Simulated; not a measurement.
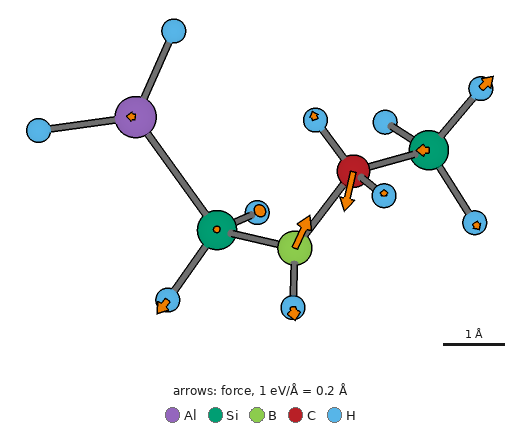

Starting geometry of CH$_{10}$AlBSi$_{2}$ (coarse preliminary run) with the computed forces as orange arrows. The picture is a ball-and-stick view, seen face on.

The start comes from a force field.

Computed with RKS PBE-D4/def2-SVP.

Input file:
```yaml
crystal:
  periodic: [false, false, false]
  atoms:
    - {symbol: Al, position_ang: [0.216300, 1.891600, 2.063500]}
    - {symbol: Si, position_ang: [-1.344700, 1.006700, 0.492300]}
    - {symbol: B, position_ang: [-0.974800, -0.878300, 0.241600]}
    - {symbol: C, position_ang: [0.587500, -1.361800, -0.161100]}
    - {symbol: Si, position_ang: [0.918800, -0.865800, -1.927600]}
    - {symbol: H, position_ang: [-0.379100, 2.612100, 3.397800]}
    - {symbol: H, position_ang: [1.764100, 1.883100, 1.766500]}
    - {symbol: H, position_ang: [-2.680400, 1.180200, 0.975400]}
    - {symbol: H, position_ang: [-1.193400, 1.722700, -0.751600]}
    - {symbol: H, position_ang: [-1.767200, -1.675100, 0.554800]}
    - {symbol: H, position_ang: [0.543800, -2.479000, -0.073400]}
    - {symbol: H, position_ang: [1.284000, -0.936000, 0.554100]}
    - {symbol: H, position_ang: [0.888600, 0.635400, -2.019000]}
    - {symbol: H, position_ang: [2.213600, -1.373300, -2.260200]}
    - {symbol: H, position_ang: [-0.098900, -1.413300, -2.823800]}
basis:
  gaussian: {orbitals: def2-SVP}
hamiltonian: {xc: pbe, dispersion: d4}
relax: {f_tol: 0.03, max_steps: 200}
```

Launched with:
```bash
dft run in.yaml --threads 4 --pin off --events-out ev --progress --plain --max-ram 10444MiB
```

Q: Is this structure relaxed? If not, where do the atoms go?

A: It isn't relaxed: the largest force vector, on C4, is 3.52 eV/Å. The final displacements have little in common with the starting forces (cosine between the two patterns 0.00). The energy falls by 0.729 eV in 19 accepted moves (20 points after the start). The largest force component goes from 3.4 to 0.029 eV/Å. The line search rejected the trial step at point 18 of the run, counted from 0. The atom that moves furthest after the best rigid fit is H7 (1.31 Å). Largest moves by element: H 1.31 Å, Al 0.79 Å, Si 0.67 Å, B 0.54 Å, C 0.42 Å. Among the contacts that change: B3–C4 1.684 → 1.547 Å, Al1–Si2 2.385 → 2.469 Å, Si2–H8 1.431 → 1.509 Å, Si2–H9 1.443 → 1.514 Å. Among the angles between lasting bonds that change: B3–C4–H11 103.4° → 115.4°, Si5–C4–H12 114.0° → 104.0°, B3–C4–H12 109.0° → 116.4°. Among other motions, groups turn about Si2–B3 by about 35°, B3–C4 by about 30°.

Cost: the run behind this (15 atoms in its input) took 33 s of wall time on 4 threads of Arm Neoverse V2. The host was shared with other jobs. The program was a development build.
